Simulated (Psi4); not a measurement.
# UMP2/def2-QZVPPD (density fitting, core potential, density fitting for correlation, sweep point 7) run of CHClI (SMILES Cl[CH]I)

What is the energy change on altering one bond length of CHClI at UMP2/def2-QZVPPD (density fitting, core potential, density fitting for correlation, sweep point 7)? 

The calculation is run with Psi4 1.11.

## Step 1: The structure to begin with

CHClI: 4 atoms, total charge 0, spin state doublet. SMILES: `Cl[CH]I`. The coordinates come from a PBE0-D4/def2-TZVP relaxation.

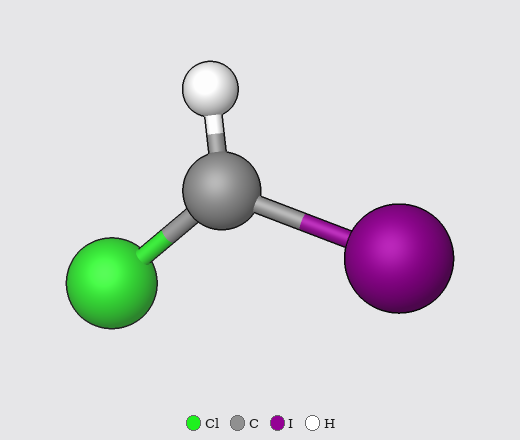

Viewed from a chosen angle; chlorine green, carbon grey, iodine purple, hydrogen white.

## Step 2: A single-point energy at UMP2/def2-QZVPPD (density fitting, core potential, density fitting for correlation, sweep point 7)

Input file calc.in:

```
memory 1600 MB

molecule {
  0 2
  Cl    -1.529900     0.107400    -0.630600
  C      0.011600     0.214700     0.044300
  I      0.942400    -1.424700     0.835400
  H      0.631300     1.042400    -0.269500
  units angstrom
  symmetry c1
}

set basis def2-QZVPPD
set reference uhf
set puream true
set scf_type df
set num_frozen_docc 10
set maxiter 150

e, wfn = energy('mp2', return_wfn=True)
print_variables()
```

Launch:

```console
psi4 -n 1 calc.in calc.out
```

calc.out:

```text
[...]
    !!!  WARNING: ECP capability is in beta. Please check occupations closely.  !!!
[...]
  Running in c1 symmetry.
[...]
  Nuclear repulsion =  151.461233848312105
[...]
  Multiplicity = 2
[...]
  Nalpha       = 25
  Nbeta        = 24
[...]
    Number of basis functions: 266
[...]
   @DF-UHF iter   1:  -794.15167522441243   -2.36380e+00   3.48817e-03 ADIIS/DIIS
[...]
   @DF-UHF iter  17:  -794.59744117856860   -5.21823e-11   8.18804e-09 DIIS
[...]
   @S^2 Observed:                7.786562292E-01
[...]
    Orbital Energies [Eh]
    ---------------------
    Alpha Occupied:
       1A   -104.863893     2A    -11.346432     3A    -10.588674
       4A     -8.056292     5A     -8.054246     6A     -8.053895
       7A     -7.753834     8A     -5.607174     9A     -5.599882
      10A     -5.598941    11A     -2.304633    12A     -2.300110
      13A     -2.299128    14A     -2.289699    15A     -2.289689
      16A     -1.186376    17A     -0.975885    18A     -0.834351
      19A     -0.637861    20A     -0.577327    21A     -0.563019
      22A     -0.454464    23A     -0.431453    24A     -0.385511
      25A     -0.342307
    Alpha Virtual:
[...]
  @DF-UHF Final Energy:  -794.59744117856860
   => Energetics <=
    Nuclear Repulsion Energy =            151.4612338483121050
    One-Electron Energy =               -1505.9588748992955516
    Two-Electron Energy =                 559.9001998724148734
    Total Energy =                       -794.5974411785686016
  UHF NO Occupations:
  HONO-2 :   23  A 1.9968474
  HONO-1 :   24  A 1.9931333
[...]
 Multipole Moments:
 ------------------------------------------------------------------------------------
     Multipole            Electronic (a.u.)      Nuclear  (a.u.)        Total (a.u.)
 ------------------------------------------------------------------------------------
 L = 1.  Multiply by 2.5417464519 to convert [e a0] to [Debye]
 Dipole X            :         38.9949650          -38.7093532            0.2856117
 Dipole Y            :        -32.1332576           32.3691052            0.2358476
 Dipole Z            :         25.3500090          -25.3938053           -0.0437963
 Magnitude           :                                                    0.3729829
[...]
```

Run time: 11 s. Hardware: 1 thread of AMD EPYC 9R45 (Zen 5), shared host; peak memory 0.65 GiB.

## Step 3: The distorted shape

Input file input.dat:

```
memory 1.6 GB

molecule system {
  0 2
  Cl    -1.838178     0.085942    -0.765570
  C      0.011600     0.214700     0.044300
  I      0.942400    -1.424700     0.835400
  H      0.631300     1.042400    -0.269500
  symmetry c1
}

set reference uhf
set puream true
set scf_type df
set num_frozen_docc 10
set maxiter 150

energy("mp2/def2-QZVPPD")
print_variables()
```

Launch:

```console
psi4 -n 1 input.dat output.dat
```

output.dat:

```text
[...]
    !!!  WARNING: ECP capability is in beta. Please check occupations closely.  !!!
[...]
  Running in c1 symmetry.
[...]
  Nuclear repulsion =  140.057097424573698
[...]
  Multiplicity = 2
[...]
  Nalpha       = 25
  Nbeta        = 24
[...]
    Number of basis functions: 266
[...]
   @DF-UHF iter   1:  -794.16457145746438   -2.78107e+00   3.29802e-03 ADIIS/DIIS
[...]
   @DF-UHF iter  22:  -794.56652940593472   -2.54659e-11   5.91774e-09 DIIS
[...]
   @S^2 Observed:                8.082245640E-01
[...]
    Orbital Energies [Eh]
    ---------------------
    Alpha Occupied:
       1A   -104.851591     2A    -11.378979     3A    -10.572868
       4A     -8.039405     5A     -8.038357     6A     -8.035618
       7A     -7.768016     8A     -5.621631     9A     -5.613829
      10A     -5.612929    11A     -2.319063    12A     -2.314317
      13A     -2.313443    14A     -2.303430    15A     -2.303421
      16A     -1.098611    17A     -0.996560    18A     -0.845174
      19A     -0.602929    20A     -0.534888    21A     -0.520358
      22A     -0.457329    23A     -0.446508    24A     -0.392867
      25A     -0.363549
    Alpha Virtual:
[...]
  @DF-UHF Final Energy:  -794.56652940593472
   => Energetics <=
    Nuclear Repulsion Energy =            140.0570974245736977
    One-Electron Energy =               -1483.1774163053441953
    Two-Electron Energy =                 548.5537894748358667
    Total Energy =                       -794.5665294059347161
  UHF NO Occupations:
  HONO-2 :   23  A 1.9942491
  HONO-1 :   24  A 1.9815562
[...]
 Multipole Moments:
 ------------------------------------------------------------------------------------
     Multipole            Electronic (a.u.)      Nuclear  (a.u.)        Total (a.u.)
 ------------------------------------------------------------------------------------
 L = 1.  Multiply by 2.5417464519 to convert [e a0] to [Debye]
 Dipole X            :         43.6393156          -42.9049965            0.7343190
 Dipole Y            :        -31.9758335           32.0770632            0.1012297
 Dipole Z            :         27.4173089          -27.2307381            0.1865707
 Magnitude           :                                                    0.7643825
[...]
```

It took 12 s on 1 thread of AMD EPYC 9R45 (Zen 5), shared host; peak memory 0.65 GiB.

## Step 4: Results

Level: UMP2/def2-QZVPPD (density fitting, core potential, density fitting for correlation, sweep point 7), 10 core orbitals frozen.

| quantity | value |
| --- | --- |
| first shape: total energy | -795.62506 Eh |
| first shape: HOMO energy (Hartree–Fock orbitals) (highest over α and β) | -9.31 eV |
| first shape: LUMO energy (Hartree–Fock orbitals) (lowest over α and β) | 0.90 eV |
| first shape: correlation energy (10 core orbitals frozen) | -1027.6 mEh |
| first shape: ⟨S²⟩ of the reference determinant | 0.779 |
| distorted shape: total energy | -795.59038 Eh |
| distorted shape: HOMO energy (Hartree–Fock orbitals) (highest over α and β) | -9.89 eV |
| distorted shape: LUMO energy (Hartree–Fock orbitals) (lowest over α and β) | 0.55 eV |
| distorted shape: correlation energy (10 core orbitals frozen) | -1023.8 mEh |
| distorted shape: ⟨S²⟩ of the reference determinant | 0.808 |
| energy change with the Cl1–C2 bond stretched from 1.686 to 2.023 Å | 0.944 eV |

With the Cl1–C2 bond stretched from 1.686 to 2.023 Å the energy rises by 0.94 eV (21.8 kcal/mol). The first shape isn't relaxed at this level, so the change isn't measured from a minimum.
